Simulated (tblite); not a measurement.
## Frequency calculation, with input and output: C₅H₉OSi

System: C₅H₉OSi, multiplicity 2.
Method: GFN2-xTB harmonic vibrations, gas phase (tblite 0.8.0).

It belongs to a series of runs on one base structure; here: H removed from sp3 C.

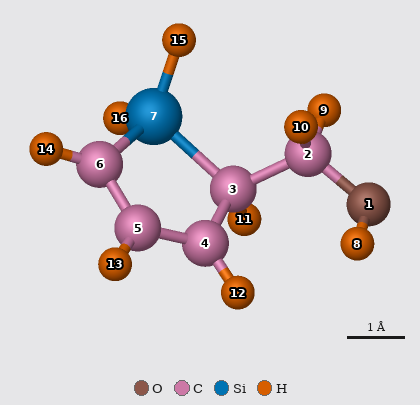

**Figure 1.** The structure as given in the input (ball-and-stick view, seen at a tilt; atoms are numbered from 1 in the order of the input).

Summary

```csv
quantity,value
outcome,converged
total energy,−571.2949 eV
zero-point energy,76.1110 kcal/mol
hardware,"1 CPU thread, shared host"
wall time,0.53 s
peak memory,0.18 GiB
```

The input
```
{"job": {"kind": "ir", "xc": "GFN2-xTB", "basis": "xTB"}, "charge": 0, "multiplicity": 2}
O     -2.520068    -1.125507     0.374533
C     -1.736371    -0.017417     0.004918
C     -0.333981    -0.011027     0.632142
C      0.507570    -1.114836     0.088643
C      1.648732    -0.763084    -0.585284
C      1.945537     0.591621    -0.664753
Si     0.652899     1.588489     0.228371
H     -2.074112    -1.928260     0.083506
H     -2.295310     0.855343     0.350020
H     -1.643071     0.041421    -1.089281
H     -0.476344    -0.166064     1.706756
H      0.219333    -2.147399     0.226485
H      2.289242    -1.514528    -1.027333
H      2.825011     0.936535    -1.181208
H     -0.113684     2.516283    -0.610120
H      1.097021     2.267374     1.451196
```

The first line tells a small driver script what to run in tblite; the rest is the geometry in Å.

Launch command:
```bash
OMP_NUM_THREADS=1 python <driver script> task.json out
```

The program's output
```
mode    cm-1     km/mol
  1      43.5      0.18
  2     108.5      5.31
  3     194.5      1.65
  4     274.4      5.16
  5     342.6     66.59
  6     361.0     97.64
  7     438.1      4.01
  8     464.6     18.92
  9     484.3     67.39
 10     518.5     18.74
 11     629.4    121.99
 12     632.1     47.00
 13     664.3      2.11
 14     717.4      1.37
 15     760.8     37.22
 16     795.2    241.89
 17     828.7     80.23
 18     902.0     12.46
 19     903.6      3.36
 20    1021.7      7.58
 21    1039.2     13.67
 22    1073.8    163.86
 23    1093.4      9.59
 24    1125.1     12.83
 25    1146.0     10.34
 26    1192.7     11.85
 27    1251.8     31.27
 28    1269.4     23.60
 29    1318.4     11.79
 30    1346.8    104.41
 31    1375.8      9.22
 32    1458.7     12.47
 33    1482.2      1.38
 34    2212.8    449.25
 35    2233.3    192.37
 36    2870.8     58.99
 37    2921.6     43.49
 38    2976.9     30.05
 39    3050.0     20.40
 40    3063.8     83.88
 41    3104.1     33.19
 42    3548.5      8.74
```

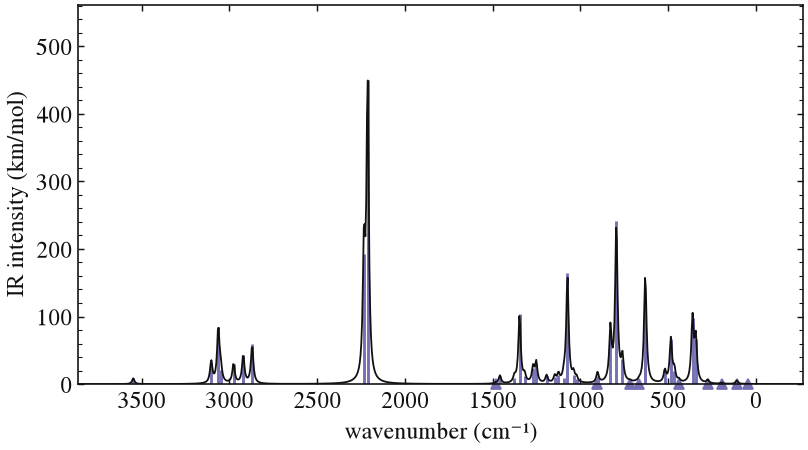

**Figure 2.** Harmonic infrared spectrum, unscaled: sticks (degenerate modes added up, dark ones marked on the axis) with a Lorentzian envelope of 16 cm⁻¹ full width, scaled to the tallest stick. 42 modes from 44 to 3548 cm⁻¹, none imaginary. The strongest line is at 2213 cm⁻¹ (449 km/mol).

Hardware used: one thread of Arm Neoverse V1. The machine was shared with other jobs.
